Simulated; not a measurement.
**Molecular dynamics, with input and output: AlH$_{2}$F$_{3}$ (part 1 of 3)**

The run: molecular dynamics of AlH$_{2}$F$_{3}$. Method and program: RKS B3LYP-D4/def2-SVP.

It belongs to a series of runs on one base structure; here: dynamics from the highest image of the converged band. Figures and captions count atoms from 1; the log counts them from 0 in places.

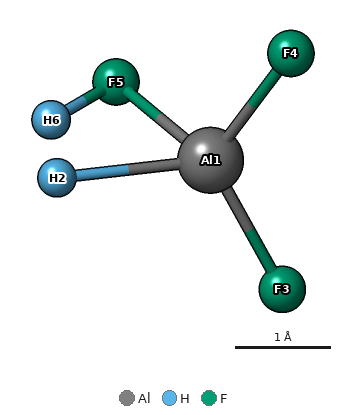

The starting structure (ball-and-stick view, seen at a tilt; atoms are numbered from 1 in the order of the input). Sticks mark near contacts. Bond lengths as drawn: Al–F 1.65 to 1.88 Å, Al–H 1.68 Å and F–H 1.08 Å.

### Input file
```yaml
crystal:
  periodic: [false, false, false]
  atoms:
    - { symbol: Al, position_ang: [0.010763, -0.173944, 0.024548] }
    - { symbol: H, position_ang: [0.020231, 0.064617, 1.687473] }
    - { symbol: F, position_ang: [1.431293, 0.154237, -0.756528] }
    - { symbol: F, position_ang: [-1.43616, 0.087766, -0.73286] }
    - { symbol: F, position_ang: [0.057564, -1.886738, 0.800195] }
    - { symbol: H, position_ang: [0.044109, -1.144438, 1.589172] }
basis:
  gaussian: { orbitals: def2-SVP }
hamiltonian:
  xc: b3lyp
  dispersion: d4
md:
  timestep: 0.5
  n_steps: 200
  ensemble: nve
  temperature: 100.0
  initial_velocities: maxwell_boltzmann
  seed: 5159
```

Machine: 1 thread of Arm Neoverse V1, 24 GiB of memory available, shared host.

Command:
```bash
dft run input.yaml --threads 1 --pin off --max-ram 2048MiB --backend cpu --events-out ev --progress --plain --runs-dir out
```

### The program's output
```
Engine: dft, aarch64-unknown-linux-gnu
Functional definition: B3LYP
  parameter a0 = 0.2
  parameter ax = 0.72
  parameter ac = 0.81
  exchange = (1 - a0 - ax)*slater_x + ax*b88_x + a0*exact_x
  correlation = (1 - ac)*vwn_rpa_c + ac*lyp_c
689 factors; integrals over basis functions are off by at most 3.3e-4 eV
mean field evaluation 1: about -14771.7184 eV, gradient 5.4e1 eV
mean field evaluation 2: about -14763.2378 eV, gradient 9.3e1 eV
mean field evaluation 4: about -14776.1562 eV, gradient 2.4e0 eV
mean field evaluation 8: about -14776.1823 eV, gradient 3.1e-2 eV
mean field -14776.18228909 eV, -543.0146834682 hartree, gradient 9.2e-6 eV, S^2 0.000000; 0 other end points of the search recorded, 0 dependent functions left out
the calculation of the forces begins
reference -14776.18251184 eV, -543.0146916540 hartree; 21, 21 occupied and 49, 49 virtual orbitals, 689 factors
md step     0: t =     0.00 fs  T =   100.0 K  F+E_penalty+E_count = -14776.29879331 eV  E_kin = 0.051704 eV  conserved = -14776.24708931 eV  (23 SCF iters)
these checks for a lower state are left out or cut short: starts, cluster_reference, orbital_swaps, neighbouring_geometries, increment
689 factors; integrals over basis functions are off by at most 3.3e-4 eV
mean field evaluation 16: about -14776.1642 eV, gradient 2.5e-1 eV
mean field -14776.18196513 eV, -543.0146715626 hartree, gradient 1.1e-5 eV, S^2 0.000000; 0 other end points of the search recorded, 0 dependent functions left out
the calculation of the forces begins
reference -14776.18218795 eV, -543.0146797510 hartree; 21, 21 occupied and 49, 49 virtual orbitals, 689 factors
md step     1: t =     0.50 fs  T =    99.4 K  F+E_penalty+E_count = -14776.29847613 eV  E_kin = 0.051388 eV  conserved = -14776.24708773 eV  (21 SCF iters)
[... from here on the SCF iterations and repeated set-up lines of each step are left out, up to the last step ...]
md step     2: t =     1.00 fs  T =    97.7 K  F+E_penalty+E_count = -14776.29759467 eV  E_kin = 0.050510 eV  conserved = -14776.24708442 eV  (21 SCF iters)
md step     3: t =     1.50 fs  T =    95.0 K  F+E_penalty+E_count = -14776.29620039 eV  E_kin = 0.049121 eV  conserved = -14776.24707959 eV  (21 SCF iters)
md step     4: t =     2.00 fs  T =    91.5 K  F+E_penalty+E_count = -14776.29436922 eV  E_kin = 0.047296 eV  conserved = -14776.24707351 eV  (20 SCF iters)
md step     5: t =     2.50 fs  T =    87.3 K  F+E_penalty+E_count = -14776.29219715 eV  E_kin = 0.045131 eV  conserved = -14776.24706650 eV  (21 SCF iters)
md step     6: t =     3.00 fs  T =    82.7 K  F+E_penalty+E_count = -14776.28979506 eV  E_kin = 0.042736 eV  conserved = -14776.24705891 eV  (20 SCF iters)
md step     7: t =     3.50 fs  T =    77.8 K  F+E_penalty+E_count = -14776.28728312 eV  E_kin = 0.040232 eV  conserved = -14776.24705111 eV  (21 SCF iters)
md step     8: t =     4.00 fs  T =    73.0 K  F+E_penalty+E_count = -14776.28478511 eV  E_kin = 0.037742 eV  conserved = -14776.24704342 eV  (21 SCF iters)
md step     9: t =     4.50 fs  T =    68.4 K  F+E_penalty+E_count = -14776.28242301 eV  E_kin = 0.035387 eV  conserved = -14776.24703613 eV  (20 SCF iters)
md step    10: t =     5.00 fs  T =    64.4 K  F+E_penalty+E_count = -14776.28031246 eV  E_kin = 0.033283 eV  conserved = -14776.24702947 eV  (20 SCF iters)
md step    11: t =     5.50 fs  T =    61.0 K  F+E_penalty+E_count = -14776.27855902 eV  E_kin = 0.031535 eV  conserved = -14776.24702360 eV  (20 SCF iters)
md step    12: t =     6.00 fs  T =    58.5 K  F+E_penalty+E_count = -14776.27725580 eV  E_kin = 0.030237 eV  conserved = -14776.24701858 eV  (20 SCF iters)
md step    13: t =     6.50 fs  T =    57.0 K  F+E_penalty+E_count = -14776.27648235 eV  E_kin = 0.029468 eV  conserved = -14776.24701439 eV  (20 SCF iters)
md step    14: t =     7.00 fs  T =    56.7 K  F+E_penalty+E_count = -14776.27630500 eV  E_kin = 0.029294 eV  conserved = -14776.24701101 eV  (22 SCF iters)
md step    15: t =     7.50 fs  T =    57.6 K  F+E_penalty+E_count = -14776.27677817 eV  E_kin = 0.029770 eV  conserved = -14776.24700812 eV  (23 SCF iters)
md step    16: t =     8.00 fs  T =    59.8 K  F+E_penalty+E_count = -14776.27794754 eV  E_kin = 0.030942 eV  conserved = -14776.24700559 eV  (21 SCF iters)
md step    17: t =     8.50 fs  T =    63.5 K  F+E_penalty+E_count = -14776.27985345 eV  E_kin = 0.032850 eV  conserved = -14776.24700317 eV  (21 SCF iters)
md step    18: t =     9.00 fs  T =    68.7 K  F+E_penalty+E_count = -14776.28253525 eV  E_kin = 0.035535 eV  conserved = -14776.24700058 eV  (21 SCF iters)
md step    19: t =     9.50 fs  T =    75.5 K  F+E_penalty+E_count = -14776.28603592 eV  E_kin = 0.039038 eV  conserved = -14776.24699757 eV  (23 SCF iters)
md step    20: t =    10.00 fs  T =    84.0 K  F+E_penalty+E_count = -14776.29040654 eV  E_kin = 0.043413 eV  conserved = -14776.24699397 eV  (28 SCF iters)
md step    21: t =    10.50 fs  T =    94.2 K  F+E_penalty+E_count = -14776.29571015 eV  E_kin = 0.048720 eV  conserved = -14776.24698969 eV  (24 SCF iters)
md step    22: t =    11.00 fs  T =   106.5 K  F+E_penalty+E_count = -14776.30202472 eV  E_kin = 0.055040 eV  conserved = -14776.24698522 eV  (28 SCF iters)
md step    23: t =    11.50 fs  T =   120.8 K  F+E_penalty+E_count = -14776.30944205 eV  E_kin = 0.062462 eV  conserved = -14776.24698011 eV  (28 SCF iters)
md step    24: t =    12.00 fs  T =   137.5 K  F+E_penalty+E_count = -14776.31806711 eV  E_kin = 0.071092 eV  conserved = -14776.24697554 eV  (27 SCF iters)
md step    25: t =    12.50 fs  T =   156.7 K  F+E_penalty+E_count = -14776.32800810 eV  E_kin = 0.081035 eV  conserved = -14776.24697282 eV  (28 SCF iters)
md step    26: t =    13.00 fs  T =   178.7 K  F+E_penalty+E_count = -14776.33936152 eV  E_kin = 0.092388 eV  conserved = -14776.24697395 eV  (27 SCF iters)
md step    27: t =    13.50 fs  T =   203.5 K  F+E_penalty+E_count = -14776.35218880 eV  E_kin = 0.105207 eV  conserved = -14776.24698140 eV  (28 SCF iters)
md step    28: t =    14.00 fs  T =   231.1 K  F+E_penalty+E_count = -14776.36648738 eV  E_kin = 0.119490 eV  conserved = -14776.24699766 eV  (27 SCF iters)
md step    29: t =    14.50 fs  T =   261.4 K  F+E_penalty+E_count = -14776.38216362 eV  E_kin = 0.135139 eV  conserved = -14776.24702414 eV  (27 SCF iters)
md step    30: t =    15.00 fs  T =   293.9 K  F+E_penalty+E_count = -14776.39901974 eV  E_kin = 0.151959 eV  conserved = -14776.24706096 eV  (28 SCF iters)
md step    31: t =    15.50 fs  T =   328.1 K  F+E_penalty+E_count = -14776.41676844 eV  E_kin = 0.169665 eV  conserved = -14776.24710383 eV  (27 SCF iters)
md step    32: t =    16.00 fs  T =   363.6 K  F+E_penalty+E_count = -14776.43511628 eV  E_kin = 0.187977 eV  conserved = -14776.24713911 eV  (27 SCF iters)
md step    33: t =    16.50 fs  T =   400.0 K  F+E_penalty+E_count = -14776.45396908 eV  E_kin = 0.206825 eV  conserved = -14776.24714408 eV  (27 SCF iters)
md step    34: t =    17.00 fs  T =   438.4 K  F+E_penalty+E_count = -14776.47374248 eV  E_kin = 0.226645 eV  conserved = -14776.24709723 eV  (27 SCF iters, 3 dispersion substeps)
md step    35: t =    17.50 fs  T =   480.9 K  F+E_penalty+E_count = -14776.49562432 eV  E_kin = 0.248627 eV  conserved = -14776.24699702 eV  (27 SCF iters, 3 dispersion substeps)
md step    36: t =    18.00 fs  T =   531.2 K  F+E_penalty+E_count = -14776.52151582 eV  E_kin = 0.274635 eV  conserved = -14776.24688077 eV  (26 SCF iters, 3 dispersion substeps)
md step    37: t =    18.50 fs  T =   592.9 K  F+E_penalty+E_count = -14776.55339679 eV  E_kin = 0.306575 eV  conserved = -14776.24682134 eV  (27 SCF iters, 3 dispersion substeps)
md step    38: t =    19.00 fs  T =   667.9 K  F+E_penalty+E_count = -14776.59221387 eV  E_kin = 0.345329 eV  conserved = -14776.24688456 eV  (27 SCF iters, 3 dispersion substeps)
md step    39: t =    19.50 fs  T =   754.0 K  F+E_penalty+E_count = -14776.63693520 eV  E_kin = 0.389863 eV  conserved = -14776.24707212 eV  (23 SCF iters, 3 dispersion substeps)
md step    40: t =    20.00 fs  T =   845.7 K  F+E_penalty+E_count = -14776.68457807 eV  E_kin = 0.437271 eV  conserved = -14776.24730722 eV  (27 SCF iters, 3 dispersion substeps)
md step    41: t =    20.50 fs  T =   935.9 K  F+E_penalty+E_count = -14776.73139381 eV  E_kin = 0.483910 eV  conserved = -14776.24748342 eV  (27 SCF iters, 3 dispersion substeps)
md step    42: t =    21.00 fs  T =  1019.2 K  F+E_penalty+E_count = -14776.77450063 eV  E_kin = 0.526970 eV  conserved = -14776.24753098 eV  (27 SCF iters, 3 dispersion substeps)
md step    43: t =    21.50 fs  T =  1093.8 K  F+E_penalty+E_count = -14776.81298866 eV  E_kin = 0.565542 eV  conserved = -14776.24744701 eV  (27 SCF iters, 3 dispersion substeps)
md step    44: t =    22.00 fs  T =  1161.9 K  F+E_penalty+E_count = -14776.84801514 eV  E_kin = 0.600733 eV  conserved = -14776.24728239 eV  (27 SCF iters, 3 dispersion substeps)
md step    45: t =    22.50 fs  T =  1228.0 K  F+E_penalty+E_count = -14776.88203825 eV  E_kin = 0.634927 eV  conserved = -14776.24711132 eV  (27 SCF iters, 3 dispersion substeps)
md step    46: t =    23.00 fs  T =  1297.1 K  F+E_penalty+E_count = -14776.91764259 eV  E_kin = 0.670638 eV  conserved = -14776.24700444 eV  (27 SCF iters, 3 dispersion substeps)
md step    47: t =    23.50 fs  T =  1372.1 K  F+E_penalty+E_count = -14776.95643070 eV  E_kin = 0.709417 eV  conserved = -14776.24701368 eV  (27 SCF iters, 3 dispersion substeps)
md step    48: t =    24.00 fs  T =  1452.7 K  F+E_penalty+E_count = -14776.99827870 eV  E_kin = 0.751116 eV  conserved = -14776.24716235 eV  (27 SCF iters, 3 dispersion substeps)
md step    49: t =    24.50 fs  T =  1534.9 K  F+E_penalty+E_count = -14777.04104454 eV  E_kin = 0.793616 eV  conserved = -14776.24742888 eV  (27 SCF iters, 3 dispersion substeps)
md step    50: t =    25.00 fs  T =  1611.5 K  F+E_penalty+E_count = -14777.08093740 eV  E_kin = 0.833217 eV  conserved = -14776.24772042 eV  (27 SCF iters, 3 dispersion substeps)
md step    51: t =    25.50 fs  T =  1675.1 K  F+E_penalty+E_count = -14777.11396056 eV  E_kin = 0.866085 eV  conserved = -14776.24787521 eV  (27 SCF iters, 3 dispersion substeps)
md step    52: t =    26.00 fs  T =  1722.4 K  F+E_penalty+E_count = -14777.13830250 eV  E_kin = 0.890555 eV  conserved = -14776.24774708 eV  (26 SCF iters, 3 dispersion substeps)
md step    53: t =    26.50 fs  T =  1758.0 K  F+E_penalty+E_count = -14777.15630226 eV  E_kin = 0.908939 eV  conserved = -14776.24736353 eV  (26 SCF iters, 3 dispersion substeps)
md step    54: t =    27.00 fs  T =  1792.5 K  F+E_penalty+E_count = -14777.17377967 eV  E_kin = 0.926773 eV  conserved = -14776.24700698 eV  (26 SCF iters, 3 dispersion substeps)
md step    55: t =    27.50 fs  T =  1835.2 K  F+E_penalty+E_count = -14777.19586862 eV  E_kin = 0.948858 eV  conserved = -14776.24701037 eV  (25 SCF iters, 3 dispersion substeps)
md step    56: t =    28.00 fs  T =  1885.6 K  F+E_penalty+E_count = -14777.22233640 eV  E_kin = 0.974932 eV  conserved = -14776.24740416 eV  (26 SCF iters, 3 dispersion substeps)
md step    57: t =    28.50 fs  T =  1932.8 K  F+E_penalty+E_count = -14777.24721205 eV  E_kin = 0.999340 eV  conserved = -14776.24787175 eV  (22 SCF iters, 3 dispersion substeps)
md step    58: t =    29.00 fs  T =  1963.6 K  F+E_penalty+E_count = -14777.26335349 eV  E_kin = 1.015271 eV  conserved = -14776.24808280 eV  (26 SCF iters, 3 dispersion substeps)
md step    59: t =    29.50 fs  T =  1971.7 K  F+E_penalty+E_count = -14777.26738510 eV  E_kin = 1.019428 eV  conserved = -14776.24795756 eV  (26 SCF iters, 3 dispersion substeps)
md step    60: t =    30.00 fs  T =  1960.1 K  F+E_penalty+E_count = -14777.26107618 eV  E_kin = 1.013441 eV  conserved = -14776.24763480 eV  (26 SCF iters, 3 dispersion substeps)
md step    61: t =    30.50 fs  T =  1938.0 K  F+E_penalty+E_count = -14777.24933319 eV  E_kin = 1.002027 eV  conserved = -14776.24730586 eV  (26 SCF iters, 3 dispersion substeps)
md step    62: t =    31.00 fs  T =  1914.9 K  F+E_penalty+E_count = -14777.23719762 eV  E_kin = 0.990095 eV  conserved = -14776.24710221 eV  (26 SCF iters, 3 dispersion substeps)
md step    63: t =    31.50 fs  T =  1896.8 K  F+E_penalty+E_count = -14777.22778591 eV  E_kin = 0.980708 eV  conserved = -14776.24707808 eV  (26 SCF iters, 3 dispersion substeps)
md step    64: t =    32.00 fs  T =  1884.4 K  F+E_penalty+E_count = -14777.22152069 eV  E_kin = 0.974284 eV  conserved = -14776.24723626 eV  (26 SCF iters, 3 dispersion substeps)
md step    65: t =    32.50 fs  T =  1873.3 K  F+E_penalty+E_count = -14777.21607463 eV  E_kin = 0.968550 eV  conserved = -14776.24752420 eV  (26 SCF iters, 3 dispersion substeps)
md step    66: t =    33.00 fs  T =  1855.4 K  F+E_penalty+E_count = -14777.20712042 eV  E_kin = 0.959319 eV  conserved = -14776.24780120 eV  (26 SCF iters, 3 dispersion substeps)
md step    67: t =    33.50 fs  T =  1823.2 K  F+E_penalty+E_count = -14777.19054929 eV  E_kin = 0.942688 eV  conserved = -14776.24786133 eV  (26 SCF iters, 3 dispersion substeps)
md step    68: t =    34.00 fs  T =  1775.7 K  F+E_penalty+E_count = -14777.16568780 eV  E_kin = 0.918126 eV  conserved = -14776.24756148 eV  (26 SCF iters, 3 dispersion substeps)
md step    69: t =    34.50 fs  T =  1721.9 K  F+E_penalty+E_count = -14777.13731949 eV  E_kin = 0.890308 eV  conserved = -14776.24701122 eV  (26 SCF iters, 3 dispersion substeps)
md step    70: t =    35.00 fs  T =  1677.3 K  F+E_penalty+E_count = -14777.11381315 eV  E_kin = 0.867217 eV  conserved = -14776.24659644 eV  (26 SCF iters, 3 dispersion substeps)
md step    71: t =    35.50 fs  T =  1653.1 K  F+E_penalty+E_count = -14777.10136561 eV  E_kin = 0.854714 eV  conserved = -14776.24665113 eV  (27 SCF iters, 3 dispersion substeps)
md step    72: t =    36.00 fs  T =  1648.1 K  F+E_penalty+E_count = -14777.09920798 eV  E_kin = 0.852123 eV  conserved = -14776.24708529 eV  (27 SCF iters, 3 dispersion substeps)
md step    73: t =    36.50 fs  T =  1650.5 K  F+E_penalty+E_count = -14777.10088908 eV  E_kin = 0.853396 eV  conserved = -14776.24749303 eV  (27 SCF iters, 3 dispersion substeps)
md step    74: t =    37.00 fs  T =  1649.0 K  F+E_penalty+E_count = -14777.10017123 eV  E_kin = 0.852593 eV  conserved = -14776.24757857 eV  (24 SCF iters, 3 dispersion substeps)
md step    75: t =    37.50 fs  T =  1640.5 K  F+E_penalty+E_count = -14777.09556272 eV  E_kin = 0.848211 eV  conserved = -14776.24735132 eV  (27 SCF iters, 3 dispersion substeps)
md step    76: t =    38.00 fs  T =  1631.2 K  F+E_penalty+E_count = -14777.09039732 eV  E_kin = 0.843393 eV  conserved = -14776.24700444 eV  (27 SCF iters, 3 dispersion substeps)
md step    77: t =    38.50 fs  T =  1630.9 K  F+E_penalty+E_count = -14777.08995396 eV  E_kin = 0.843222 eV  conserved = -14776.24673227 eV  (26 SCF iters, 3 dispersion substeps)
md step    78: t =    39.00 fs  T =  1647.3 K  F+E_penalty+E_count = -14777.09838806 eV  E_kin = 0.851741 eV  conserved = -14776.24664696 eV  (27 SCF iters, 3 dispersion substeps)
md step    79: t =    39.50 fs  T =  1683.0 K  F+E_penalty+E_count = -14777.11698438 eV  E_kin = 0.870203 eV  conserved = -14776.24678176 eV  (27 SCF iters, 3 dispersion substeps)
md step    80: t =    40.00 fs  T =  1734.0 K  F+E_penalty+E_count = -14777.14365914 eV  E_kin = 0.896549 eV  conserved = -14776.24711045 eV  (26 SCF iters, 3 dispersion substeps)
md step    81: t =    40.50 fs  T =  1790.6 K  F+E_penalty+E_count = -14777.17333627 eV  E_kin = 0.925808 eV  conserved = -14776.24752818 eV  (27 SCF iters, 3 dispersion substeps)
md step    82: t =    41.00 fs  T =  1840.8 K  F+E_penalty+E_count = -14777.19958311 eV  E_kin = 0.951742 eV  conserved = -14776.24784082 eV  (27 SCF iters, 3 dispersion substeps)
md step    83: t =    41.50 fs  T =  1875.8 K  F+E_penalty+E_count = -14777.21769498 eV  E_kin = 0.969858 eV  conserved = -14776.24783678 eV  (27 SCF iters, 3 dispersion substeps)
md step    84: t =    42.00 fs  T =  1896.2 K  F+E_penalty+E_count = -14777.22788744 eV  E_kin = 0.980421 eV  conserved = -14776.24746688 eV  (27 SCF iters, 3 dispersion substeps)
md step    85: t =    42.50 fs  T =  1912.4 K  F+E_penalty+E_count = -14777.23580850 eV  E_kin = 0.988811 eV  conserved = -14776.24699769 eV  (27 SCF iters, 3 dispersion substeps)
md step    86: t =    43.00 fs  T =  1937.1 K  F+E_penalty+E_count = -14777.24839783 eV  E_kin = 1.001536 eV  conserved = -14776.24686155 eV  (26 SCF iters, 3 dispersion substeps)
md step    87: t =    43.50 fs  T =  1973.5 K  F+E_penalty+E_count = -14777.26759154 eV  E_kin = 1.020379 eV  conserved = -14776.24721223 eV  (27 SCF iters, 3 dispersion substeps)
md step    88: t =    44.00 fs  T =  2012.2 K  F+E_penalty+E_count = -14777.28813451 eV  E_kin = 1.040392 eV  conserved = -14776.24774275 eV  (27 SCF iters, 3 dispersion substeps)
md step    89: t =    44.50 fs  T =  2038.4 K  F+E_penalty+E_count = -14777.30197803 eV  E_kin = 1.053942 eV  conserved = -14776.24803631 eV  (27 SCF iters, 3 dispersion substeps)
md step    90: t =    45.00 fs  T =  2043.4 K  F+E_penalty+E_count = -14777.30445346 eV  E_kin = 1.056509 eV  conserved = -14776.24794440 eV  (27 SCF iters, 3 dispersion substeps)
md step    91: t =    45.50 fs  T =  2029.1 K  F+E_penalty+E_count = -14777.29671256 eV  E_kin = 1.049112 eV  conserved = -14776.24760096 eV  (27 SCF iters, 3 dispersion substeps)
md step    92: t =    46.00 fs  T =  2005.0 K  F+E_penalty+E_count = -14777.28388930 eV  E_kin = 1.036662 eV  conserved = -14776.24722751 eV  (24 SCF iters, 3 dispersion substeps)
md step    93: t =    46.50 fs  T =  1981.9 K  F+E_penalty+E_count = -14777.27169215 eV  E_kin = 1.024702 eV  conserved = -14776.24699009 eV  (27 SCF iters, 3 dispersion substeps)
md step    94: t =    47.00 fs  T =  1966.6 K  F+E_penalty+E_count = -14777.26376148 eV  E_kin = 1.016796 eV  conserved = -14776.24696539 eV  (28 SCF iters, 3 dispersion substeps)
md step    95: t =    47.50 fs  T =  1959.8 K  F+E_penalty+E_count = -14777.26046220 eV  E_kin = 1.013305 eV  conserved = -14776.24715722 eV  (27 SCF iters, 3 dispersion substeps)
md step    96: t =    48.00 fs  T =  1956.0 K  F+E_penalty+E_count = -14777.25881746 eV  E_kin = 1.011323 eV  conserved = -14776.24749432 eV  (27 SCF iters, 3 dispersion substeps)
md step    97: t =    48.50 fs  T =  1945.3 K  F+E_penalty+E_count = -14777.25363081 eV  E_kin = 1.005819 eV  conserved = -14776.24781185 eV  (27 SCF iters, 3 dispersion substeps)
md step    98: t =    49.00 fs  T =  1919.1 K  F+E_penalty+E_count = -14777.24012507 eV  E_kin = 0.992240 eV  conserved = -14776.24788533 eV  (26 SCF iters, 3 dispersion substeps)
md step    99: t =    49.50 fs  T =  1875.7 K  F+E_penalty+E_count = -14777.21740478 eV  E_kin = 0.969830 eV  conserved = -14776.24757477 eV  (27 SCF iters, 3 dispersion substeps)
md step   100: t =    50.00 fs  T =  1824.5 K  F+E_penalty+E_count = -14777.19037840 eV  E_kin = 0.943353 eV  conserved = -14776.24702573 eV  (26 SCF iters, 3 dispersion substeps)
md step   101: t =    50.50 fs  T =  1780.7 K  F+E_penalty+E_count = -14777.16733847 eV  E_kin = 0.920674 eV  conserved = -14776.24666490 eV  (26 SCF iters, 3 dispersion substeps)
md step   102: t =    51.00 fs  T =  1753.9 K  F+E_penalty+E_count = -14777.15364405 eV  E_kin = 0.906832 eV  conserved = -14776.24681189 eV  (26 SCF iters, 3 dispersion substeps)
md step   103: t =    51.50 fs  T =  1740.3 K  F+E_penalty+E_count = -14777.14713452 eV  E_kin = 0.899820 eV  conserved = -14776.24731422 eV  (26 SCF iters, 3 dispersion substeps)
md step   104: t =    52.00 fs  T =  1726.3 K  F+E_penalty+E_count = -14777.14030656 eV  E_kin = 0.892581 eV  conserved = -14776.24772604 eV  (26 SCF iters, 3 dispersion substeps)
```

The B3LYP-D4/def2-SVP dynamics run behind this (6 atoms in its input) took 6 min of wall time on one thread of Arm Neoverse V1. The machine was shared with other jobs. The program was a development build.
